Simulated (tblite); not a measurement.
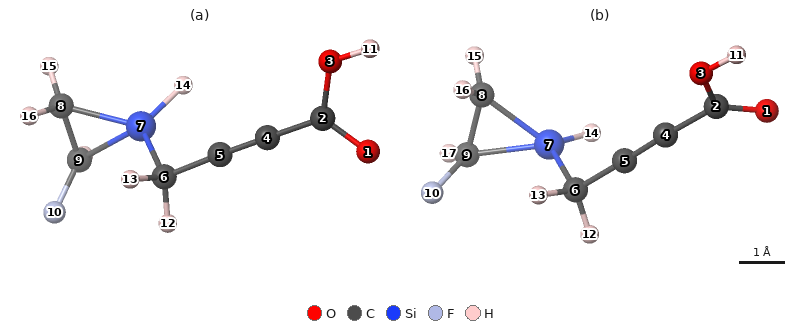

The structure of C6H7FO2Si before (left) and after (right) a relaxation, at one scale.

The picture is a ball-and-stick view, seen at a tilt.

Level of theory: tblite, GFN2-xTB geometry optimisation, gas phase. 

Question: Describe what moved and what it gained.

Answer: The energy falls by 77.7 kJ/mol in 222 geometry steps. H14 moves most after the best rigid fit: 1.34 Å. Largest moves by element: H 1.34 Å, O 1.01 Å, F 0.87 Å, Si 0.57 Å, C 0.53 Å. Among the contacts that change: C2–O3 1.413 → 1.343 Å, C6–Si7 1.847 → 1.909 Å, O1–C2 1.257 → 1.205 Å, O3–H11 1.015 → 0.970 Å. Among the angles between lasting bonds that change: C2–O3–H11 121.3° → 109.7°, O3–C2–C4 122.8° → 112.0°, Si7–C9–H17 116.2° → 124.5°. Among other motions, torsion angles change about C6–Si7 by about 45°.

Run time: the GFN2-xTB geometry optimisation behind this (17 atoms in its input) took 3 s of wall time on one thread of Arm Neoverse N1, with a peak memory of 0.18 GiB. The host was shared, so the time is rough.
